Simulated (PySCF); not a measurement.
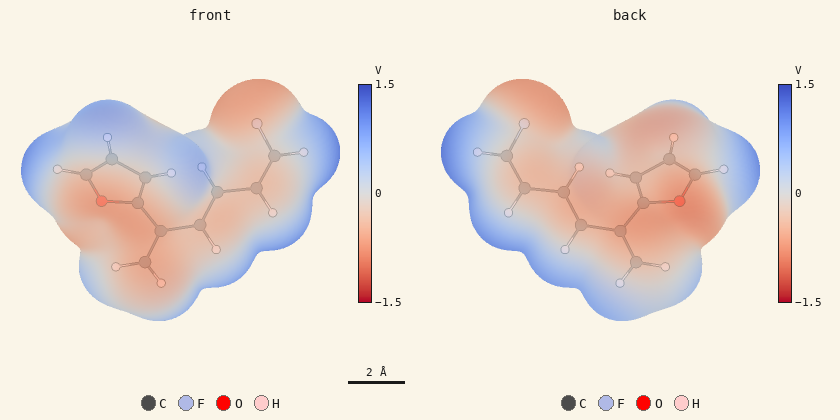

C$_{10}$H$_{9}$FO. The molecular electrostatic potential painted on the density surface at 0.001 e/bohr³, seen from the front and from behind; red is negative and blue positive.

Geometry: GFN2-xTB.

The calculation used PySCF 2.14.0, PBE0/pcSseg-1, SCF density, gas phase, non-relativistic.

Input

```
{"job": {"kind": "nmr", "xc": "PBE0", "basis": "pcSseg-1"}, "charge": 0, "multiplicity": 1}
C     -0.529653    -2.539749     1.103068
C     -0.263118    -1.288426     0.697174
C      1.109156    -0.860760     0.486808
C      1.505584     0.166812    -0.277891
C      2.889209     0.508484    -0.474145
C      3.314207     1.515435    -1.234870
F      2.468559     2.320681    -1.899188
C     -1.356929    -0.353519     0.458741
C     -1.436969     1.012273     0.561629
C     -2.776864     1.356301     0.274394
C     -3.416440     0.182582     0.019236
O     -2.573045    -0.852553     0.134398
H      0.257066    -3.252636     1.279453
H     -1.539941    -2.880164     1.244946
H      1.858903    -1.485045     0.957208
H      0.782929     0.776634    -0.799491
H      3.635848    -0.089028     0.027029
H      4.344415     1.793249    -1.397864
H     -0.651614     1.685696     0.836555
H     -3.199331     2.339912     0.260146
H     -4.430893    -0.039236    -0.247444
```

Launched as:

```sh
OMP_NUM_THREADS=1 python probes_run.py task.json out
```

Describe the electrostatic potential map.

Answer. The most negative region (about −0.8 V) lies over O12, the most positive (about +1.0 V) over H18.

What dipole moment does the calculation give?

Answer. Its dipole moment is 1.06 D.

The PBE0/pcSseg-1 NMR shielding run behind this (21 atoms in its input) took 72 s of wall time on one thread of Arm Neoverse V2, with a peak memory of 1.1 GiB. The host was shared, so the time is rough.
